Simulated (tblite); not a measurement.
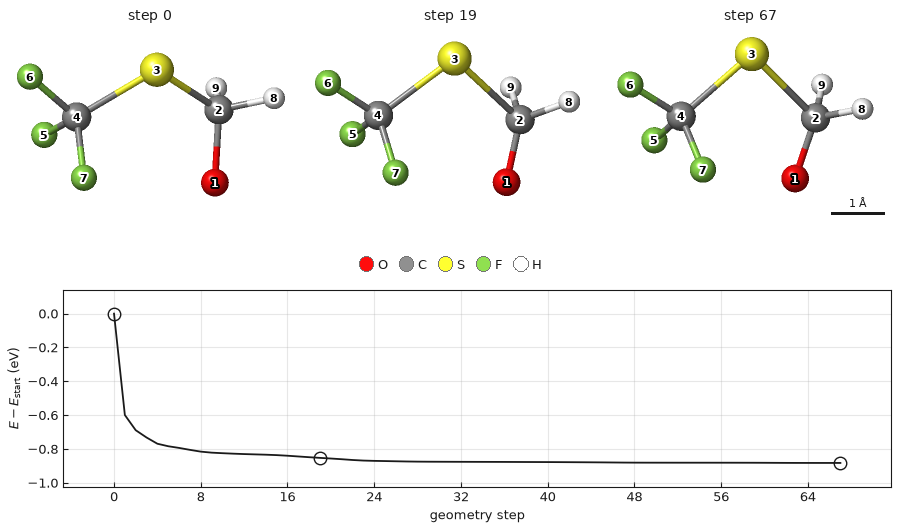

Frames of a relaxation of C₂H₂F₃OS (multiplicity 2), marked on the history of the run. The picture is a ball-and-stick view, seen at a tilt.

The calculation used GFN2-xTB geometry optimisation, gas phase (tblite 0.8.0). 

> Describe the path.

The largest move after the best rigid fit is that of O1, 0.42 Å. Largest moves by element: O 0.42 Å, F 0.40 Å, H 0.40 Å, S 0.34 Å, C 0.17 Å. Among the contacts that change: C2–S3 1.784 → 1.990 Å, O1–C2 1.401 → 1.239 Å, C4–F7 1.390 → 1.324 Å, C4–F6 1.391 → 1.330 Å. Bond angles that change, for instance: C2–S3–C4 114.9° → 98.2°, S3–C2–H9 111.8° → 96.9°, S3–C2–H8 110.7° → 97.0°. Among other motions, groups turn about C2–S3 by about 25°. Over 67 geometry steps the energy falls by 0.882 eV. Cost: 0.26 s on 1 thread of Arm Neoverse V2, on a shared host. From step 0 to 19: F7 moves most (0.26 Å), energy −0.852 eV. From step 19 to 67: O1 moves most (0.26 Å), energy −0.030 eV.
